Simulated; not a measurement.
# Structure of RbH

RbH in the hexagonal space group P6₃/mmc, a = 4.955 Å and c = 5.889 Å. This is the relaxed structure, by PBEsol.

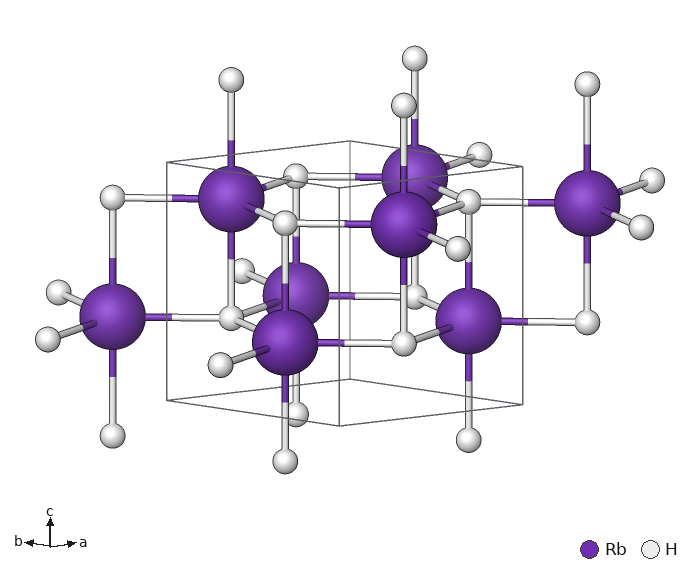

The frame is the conventional cell. Atoms beyond the cell are drawn where they complete the neighbours of those inside.

Around each Rb lie five H, at the corners of a trigonal bipyramid, 2.86–2.94 Å away. The RbH₅ trigonal bipyramids share edges and corners with one another. Each H is bound to five Rb. The bonds link all atoms into one three-dimensional net.

With 2 formula units in a cell of 125.2 Å³ the density is 2.29 g/cm³. The structure was constructed for the calculation and doesn't come from an experiment.

The run (cell relaxation, PBEsol, RbH, 4 atoms, k-mesh 6×6×4, cutoff 420 eV) took 1.8 s on 4 threads of Intel Xeon Platinum 8488C (Sapphire Rapids), shared host.
